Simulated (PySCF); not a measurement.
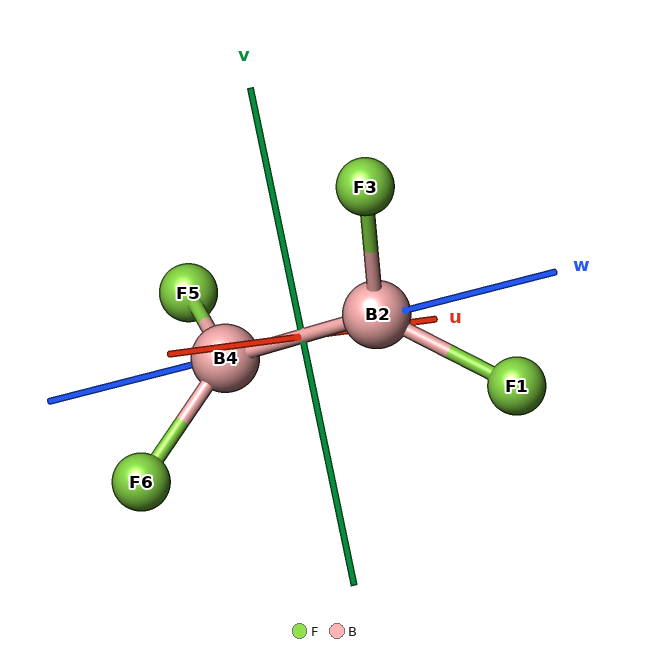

The lines u, v and w are the principal axes of the static dipole polarisability. Geometry: a frame of a GFN2-xTB molecular-dynamics simulation, not a minimum. Method: PBE0/def2-SVPD (PySCF 2.14.0).

Question: Along which axis is the molecule most polarisable, and along which least?

Answer: Most along w (nearly parallel to the B2–B4 bond), least along u.

Question: Give the three principal values.

Answer: u 25.4, v 27.3, w 30.3 bohr³; mean 27.7, anisotropy 4.3 bohr³.

Time and hardware: the TDDFT PBE0/def2-SVPD run behind this (6 atoms in its input) took 20 s of wall time on one thread (processor not recorded).
